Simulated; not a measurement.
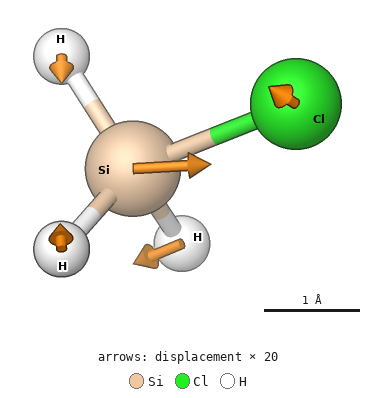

This is a relaxation of SiH$_{3}$Cl. The starting structure is drawn; orange arrows show the displacements, magnified 20 times. The two geometries are superimposed by the best rigid fit.

Style: ball-and-stick. Shown from a free direction.

The calculation used RKS PBE0-D4/def2-TZVP. Settings: force threshold 0.005 eV/Å; at most 200 steps.

### Describe the change and its energy.

Over 3 geometry steps the energy falls by 0.026 eV. Largest force component: 0.96 eV/Å at the start, 0.003 eV/Å at the end. The Si atom moves most after the best rigid fit: 0.042 Å. By element the largest moves are Si 0.042 Å, H 0.032 Å, Cl 0.022 Å. Near-neighbour distances that change, for instance: Cl–Si 2.093 → 2.053 Å, H–Si 1.474 → 1.481 Å. Bond angles that change, for instance: Cl–Si–H 104.6° → 108.5°, H–Si–H 113.6° → 110.4°. Cost: 3.2 s on 4 threads of Intel Xeon @ 2.70GHz (shared host).
